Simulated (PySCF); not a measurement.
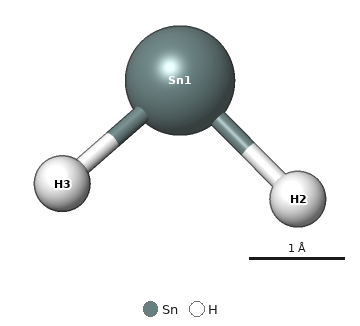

Figure 1. The structure as given in the input (ball-and-stick view, seen at a tilt; atoms are numbered from 1 in the order of the input). Sticks mark near contacts. Bond lengths as drawn: H–Sn 1.77 Å.

**Geometry relaxation of SnH₂**

System: SnH₂.
Method: RKS PBE0-D4/def2-TZVP, density fitting (PySCF 2.14.0).

### Log
```
relax step 1: E = -5862.937947 eV, largest force component 0.0084 eV/A
relax step 2: E = -5862.937972 eV, largest force component 0.0071 eV/A
Total energy -5862.937972 eV, <S^2> 0.0000
```

### Trajectory as extended XYZ (Å, eV, eV/Å), 2 frames, from step=1 to step=2
```
3
Properties=species:S:1:pos:R:3:forces:R:3 step=1 energy=-5862.93795
Sn   -1.3286    0.4672    1.6377    0.0030   0.0005   0.0027
H    -2.5515    0.6254    0.3641    0.0054   0.0072   0.0017
H    -0.7737    2.1252    1.3426   -0.0084  -0.0078  -0.0043
3
Properties=species:S:1:pos:R:3:forces:R:3 step=2 energy=-5862.93797
Sn   -1.3278    0.4659    1.6391    0.0013  -0.0056   0.0041
H    -2.5490    0.6281    0.3656   -0.0053  -0.0016  -0.0043
H    -0.7765    2.1229    1.3409    0.0041   0.0071   0.0004
```

This output came from the following input.

### Input file
```python
import json, numpy as np
from pyscf import gto, scf, dft, mp, cc
EV, BOHR = 27.211386245988, 0.529177210903
mol = gto.M(atom="""
Sn -1.328622 0.467224 1.637655
H -2.551522 0.625434 0.364096
H -0.773716 2.125248 1.342558
""", basis="def2-tzvp", ecp={"Sn": "def2-svp"}, charge=0, spin=0, max_memory=7225, verbose=0)
def mean_field(mol, dm=None):
    mf = dft.RKS(mol, xc="pbe0").density_fit()
    mf.conv_tol = 1e-9; mf.grids.level = 4
    mf.kernel(dm0=dm)
    if not mf.converged: mf = mf.newton().run(mf.mo_coeff, mf.mo_occ)
    assert mf.converged
    return mf
def d4(mol):
    from pyscf.dispersion.dftd4 import DFTD4Dispersion
    real = gto.M(atom=[(mol.atom_pure_symbol(i), mol.atom_coord(i)) for i in range(3)], unit='B', charge=mol.charge, spin=None, basis='def2-svp', verbose=0)
    r = DFTD4Dispersion(real, xc="pbe0", atm=True).get_dispersion(grad=True); return r["energy"], r["gradient"]
def energy_and_gradient(mol, dm=None):
    mf = mean_field(mol, dm); e, g = d4(mol)
    return mf, (mf.e_tot + e) * EV, (mf.nuc_grad_method().kernel()[:3] + g) * EV / BOHR
out = {}
# rational-function steps on a BFGS-updated Hessian; the first Hessian (eV/A^2) comes from GFN2-xTB
H = np.load("h0.npy"); x = mol.atom_coords(unit="A").ravel(); dm = old = None; trust = 0.2; steps = []
for it in range(90):
    mol.set_geom_(x.reshape(-1, 3), unit="A"); mf, e, g = energy_and_gradient(mol, dm); g = g.ravel(); dm = mf.make_rdm1()
    print(f"relax step {it + 1}: E = {e:.6f} eV, largest force component {abs(g).max():.4f} eV/A", flush=True); steps.append([e, x.reshape(-1, 3).tolist(), (-g).reshape(-1, 3).tolist()])
    if abs(g).max() < 0.008: out['converged'] = True; break
    if old is not None:
        s, z = x - old[0], g - old[1]
        if s @ z > 1e-8: H = H + np.outer(z, z) / (s @ z) - np.outer(H @ s, H @ s) / (s @ H @ s)
        trust = max(0.03, trust / 2) if e > old[2] + 1e-4 else min(0.35, trust * 1.3)
    w, V = np.linalg.eigh(H); w = np.maximum(abs(w), 0.08); f = V.T @ g; M = np.diag(np.append(w, 0.0)); M[-1, :-1] = M[:-1, -1] = f
    dx = V @ (-f / (w - np.linalg.eigvalsh(M)[0])); big = np.linalg.norm(dx.reshape(-1, 3), axis=1).max(); dx *= min(1, trust / big)
    old = (x, g, e); x = x + dx
out.update(energy=e, forces=steps[-1][2], positions=steps[-1][1], steps=steps)
out['s2'] = mf.spin_square()[0]; out['nelec'] = mol.nelec
print(f"Total energy {out['energy']:.6f} eV, <S^2> {out['s2']:.4f}")
json.dump(out, open("out.json", "w"), default=float)
```

Launched with:
```bash
OMP_NUM_THREADS=4 python run.py
```

### Key numbers

| quantity | value |
| --- | --- |
| outcome | converged |
| total energy | −5862.9380 eV |
| largest force (length of the vector) at the end | 0.008 eV/Å |
| hardware | 4 threads of AMD EPYC, 23 GiB of memory available, shared host |
| wall time | 1.8 s (CPU time 5.4 s) |
| peak memory | 0.59 GiB |
